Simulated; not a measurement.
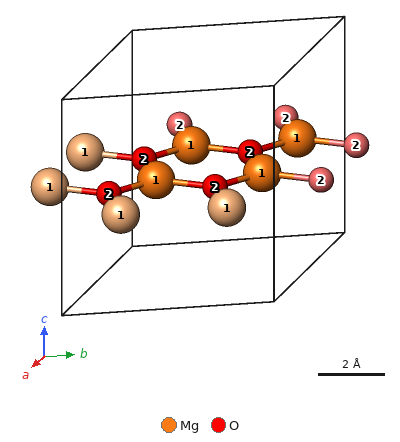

Fig. 1: The structure as given in the input (ball-and-stick view of the 2 × 2 repeat of the cell, with the vacuum cut short, seen slightly off an axis; neighbours outside the cell are drawn fainter; atoms are numbered from 1 in the order of the input).

# Single-point calculation, with input and output: MgO

The run: single-point calculation of MgO (slab, 2 atoms in the cell). Method and program: DFT, PBE, dispersion d3bj, plane waves, PAW, no spin polarisation.

Figures and captions count atoms from 1; the log counts them from 0 in places.

## The input
```yaml
crystal:
  lattice:
    - [3.2942178107, 0.0, 0.0]
    - [-1.6471089054, 2.8528763097, 0.0]
    - [0.0, 0.0, 17.5]
  atoms:
    - { symbol: Mg, position: [0.3333333333, 0.6666666667, 0.2571428571] }
    - { symbol: O, position: [0.6666666667, 0.3333333333, 0.2571428571] }
basis:
  ecutwfc: 420
  ecutrho_ratio: 9
kpoints:
  mp_grid: { grid: [4, 4, 1] }
hamiltonian:
  xc: pbe
  dispersion: d3bj
scf:
  occupations: { method: cold, width: 0.2 }
output:
  forces: true
  eigenvalues: true
efield:
  axis: 3
  dipole_correction: true
  ramp_width: 0.04
```

Hardware: 1 thread of Intel Xeon @ 2.90GHz (Ice Lake), 32 GiB of memory available, shared host.

Launched with:
```bash
dft run input.yaml --threads 1 --pin off --max-ram 3072MiB --backend cpu --events-out ev --progress --plain --runs-dir out
```

## Output
```
Engine: dft, x86_64-unknown-linux-gnu
Pseudopotentials: kind: paw
Pseudopotential: Mg, paw, valence charge 10, recommended cutoff 420 eV (normal), Mg.paw
Pseudopotential: O, paw, valence charge 6, recommended cutoff 420 eV (normal), O.paw
Functional definition: PBE
  parameter kappa = 0.804
  parameter beta = 0.06672455060314922
  exchange = pbe_x(kappa = kappa, mu = beta*pi^2/3)
  correlation = pbe_c(beta = beta)
Crystal: 2 atoms, lattice volume = 164.465 Å³
Basis set: ecut = 420 eV, 3287 PW (Γ), exchange–correlation on 72×72×360 points (8 copies of the dense FFT grid, shifted against one another)
Bands: 12, of which v1, the nominal top of the filled ones, is band 8 counted from 1 (7 counted from 0)
Symmetry: 6 space group operations
k-points: 4 of 16 (time reversal used)
Non-local potential: Mg, projectors of the file, l = 0: 3, l = 1: 2, l = 2: 1
Non-local potential: O, projectors of the file, l = 0: 2, l = 1: 2, l = 2: 1
PAW form: soft (Blöchl's): semilocal exchange-correlation on the pseudo side does not see the compensation charge
PAW one-centre angular grid: Mg, 110 points (default); XC on 64 Gauss nodes
PAW one-centre angular grid: O, 110 points (default); XC on 64 Gauss nodes
Initial density: superposition of atomic densities (neutral atoms: chi_scale 0, normalization atom), corrected by the library's trained network
Initial wavefunctions: pseudopotential atomic-orbital guess
Functional: x = pbe(κ = 0.804, μ = 0.2195149727645171), c = pbe(β = 0.06672455060314922)
SCF iter   1: F=—  HF=-2493.383780 eV  |F-HF|=—  |Δ(HF+E_count)|=         —  Δρ=9.16e-4  dr2=2.62e-3  ethr=1.77e-3  p=0.000 e·Å  D=1.67e-7 V/Å  ΔV_dip=-0.00 eV  dr2_dipole=1.95e-9  V_vac-E_F(+/−)=3.41/3.41 eV  ⟨swp⟩=5.0  Hψ=270  notcnv=0
efield: sawtooth ramp at fractional position 0.7371 (placed from the atoms, in the widest stretch of the axis that holds none; the zero of the levels goes with the place), width 0.0400; the density the first Hamiltonian is built on has a dipole p = 0.000 e·Å; the dipole correction subtracts the counter field D = 1.67e-7 V/Å, which shifts the + side's vacuum level by -0.00 eV against the − side's; the planar-averaged density in the ramp window peaks in size at 1.1e-6 e/Å³
preconditioner: auto → none  [insulator: Δε(μ)=3.510 eV  Ē_g=11.741 eV  σ=0.200 eV  W_gap=1.00  n_scr=10 (ndim 8)  ℏωp=8.2 eV  f_vac=0.772  D(μ)=0.00/eV (n_scr^D=0)  ε∞_Penn≈1.5]
SCF iter   2: F=—  HF=-2493.383935 eV  |F-HF|=—  |Δ(HF+E_count)|=   1.54e-4  S|Δr|=    0.00e0  Δρ=5.67e-4  dr2=6.28e-4  ethr=1.63e-5  p=-0.000 e·Å  D=-3.26e-5 V/Å  ΔV_dip=0.00 eV  dr2_dipole=4.00e-9  V_vac-E_F(+/−)=3.59/3.59 eV  ⟨swp⟩=2.0  Hψ=113  notcnv=0
SCF iter   3: F=—  HF=-2493.384865 eV  |F-HF|=—  |Δ(HF+E_count)|=   9.30e-4  S|Δr|=    0.00e0  Δρ=6.11e-4  dr2=5.56e-4  ethr=3.92e-6  p=0.000 e·Å  D=4.28e-5 V/Å  ΔV_dip=-0.00 eV  dr2_dipole=6.12e-9  V_vac-E_F(+/−)=3.67/3.67 eV  ⟨swp⟩=2.0  Hψ=72  notcnv=0
SCF iter   4: F=—  HF=-2493.384996 eV  |F-HF|=—  |Δ(HF+E_count)|=   1.32e-4  S|Δr|=    0.00e0  Δρ=5.71e-5  dr2=5.69e-6  ethr=3.48e-6  p=0.000 e·Å  D=1.26e-5 V/Å  ΔV_dip=-0.00 eV  dr2_dipole=4.84e-10  V_vac-E_F(+/−)=3.73/3.73 eV  ⟨swp⟩=2.0  Hψ=61  notcnv=0
SCF iter   5: F=—  HF=-2493.385008 eV  |F-HF|=—  |Δ(HF+E_count)|=   1.17e-5  S|Δr|=    0.00e0  Δρ=1.96e-5  dr2=7.51e-7  ethr=3.55e-8  p=-0.000 e·Å  D=-3.99e-6 V/Å  ΔV_dip=0.00 eV  dr2_dipole=4.58e-11  V_vac-E_F(+/−)=3.74/3.74 eV  ⟨swp⟩=2.5  Hψ=75  notcnv=0
SCF iter   6: F=-2493.385012 eV  HF=-2493.385012 eV  |F-HF|=8.30e-9  |Δ(HF+E_count)|=   3.65e-6  S|Δr|=    0.00e0  Δρ=5.01e-6  dr2=2.14e-8  ethr=6.25e-10  p=0.000 e·Å  D=1.01e-5 V/Å  ΔV_dip=-0.00 eV  dr2_dipole=3.15e-10  V_vac-E_F(+/−)=3.74/3.74 eV  ⟨swp⟩=9.5  Hψ=307  notcnv=0
SCF 1 converged in 6 iterations: F = -2493.385012 eV  dr2 = 2.14e-8
  greatest PAW one-centre occupation: 1.000 electrons in one spin orbital (limit 2), on the Mg atom at site 0 (counted from 0), in its partial waves of l = 1
```

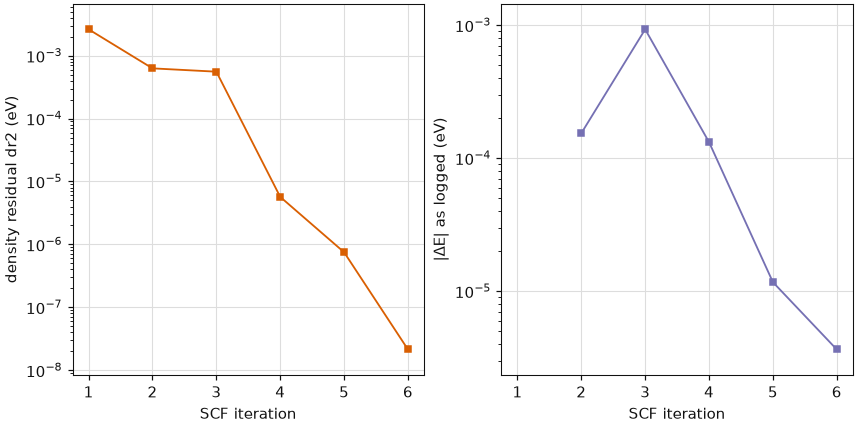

Fig. 2: Convergence of the self-consistent field: density residual dr2 and size of the energy change against the SCF iteration. The residual falls at every step.

```
SCF converged after 6 iterations
Stability not checked: this state was not tested for a lower state beside it, because cold or Methfessel-Paxton smearing, or corrected tetrahedra, fill the levels in a way that the test cannot read (fill_not_monotonic; see scf.lower_state_search)
Free energy (F): -2493.385012 eV
Harris-Foulkes:  -2493.385012 eV  (|F-HF|=8.30e-9)
Internal energy: -2493.385012 eV  (E = F + TS)
E sigma→0 (E₀):  -2493.385012 eV
Fermi energy:    -2.237454 eV
Step filling:    the computed levels leave a gap of 3.4945 eV = 17.5 smearing widths at the electron count; against every level under it full and every level over it empty, smearing changes F+E_penalty+E_count by -2.18e-35 meV and its σ→0 estimate by -7.85e-33 meV
Dipole field:    D = -0.000016 V/Å  (p = -0.000015 e·Å, saw-weighted, corrected)
Work function:   Φ+ = 3.7430 eV   Φ− = 3.7428 eV
Levels:          The Fermi level and band energies are counted from a zero that moves with the ramp; work functions are not
--- Per-component energies (eV) ---
  E_band       = -476.619348
  E_kinetic    = 252.470051
  E_local      = -7867.732745  (includes V_loc(G=0)·N_el)
  E_nonlocal   = 143.177609
  E_hartree    = 3595.081006
  E_xc         = -103.665348
  E_vxc        = -132.617104  (∫ρ·V_xc dr)
  E_paw        = -449.798961  (= ΣΔE_a)
  E_vpaw       = -62.076478  (= ΣTr[D̂ρ^β])
  E_aug_tail   = 0.000043  (compensation charges beyond the density's cutoff)
  E_efield     = 0.000000  (sawtooth field / dipole correction)
  E_vefield    = 0.000000  (∫n·V_field dr)
  E_ewald      = 1937.244042
  E_disp       = -0.160709  (pairwise vdW)
  E_smearing   = 0.000000  (= −TS)
  E_closure    = -0.000000  (closes the sum)
  Σ components = -2493.385012   (vs F -2493.385012, Δ=0.00e0)
--- Forces (eV/Å), atoms counted from 1 ---
  atom   1  Mg    -0.00000000     0.00000000    -0.00002985
  atom   2  O      0.00000000    -0.00000000     0.00009579
  max |Σ_I F_I| component: 6.59e-5 eV/Å
--- Band table (eV) ---
  k-point 0: bands = ["-76.0403", "-42.9331", "-42.7244", "-42.7244", "-19.3697", "-4.9819", "-4.3483", "-4.3483", "-0.6405", "1.0023", "1.5420", "2.6712"]
  k-point 1: bands = ["-76.0394", "-42.9319", "-42.7406", "-42.7281", "-19.1534", "-5.5007", "-4.5859", "-4.4627", "0.8748", "1.8724", "2.7356", "3.6193"]
  k-point 2: bands = ["-76.0386", "-42.9306", "-42.7567", "-42.7317", "-18.9268", "-6.3350", "-4.5716", "-4.1349", "3.5275", "3.7729", "4.3051", "5.3652"]
  k-point 3: bands = ["-76.0386", "-42.9306", "-42.7517", "-42.7367", "-18.9293", "-5.9637", "-5.0625", "-4.1453", "3.1794", "3.4191", "5.0377", "5.5542"]
```

## Key numbers

| quantity | value |
| --- | --- |
| outcome | converged |
| electrons treated | 16 |
| free energy | −2493.3850 eV |
| Fermi energy | −2.237 eV |
| gap on the k-point mesh | 3.49 eV |
| largest force (length of the vector) | under 0.001 eV/Å |
| wall time | 2 s |
| peak memory | 0.51 GiB |

## Remarks

Settings chosen away from the usual ones: kpoints.mp_grid.grid set to [4, 4, 1] (from [9, 9, 1]); basis.ecutrho_ratio set to 9; scf.occupations.method set to cold (from gaussian); scf.occupations.width set to 0.2 (from 0.05). These settings are looser than, or depart from, a standard set-up, so the numbers are not reference values for this system.
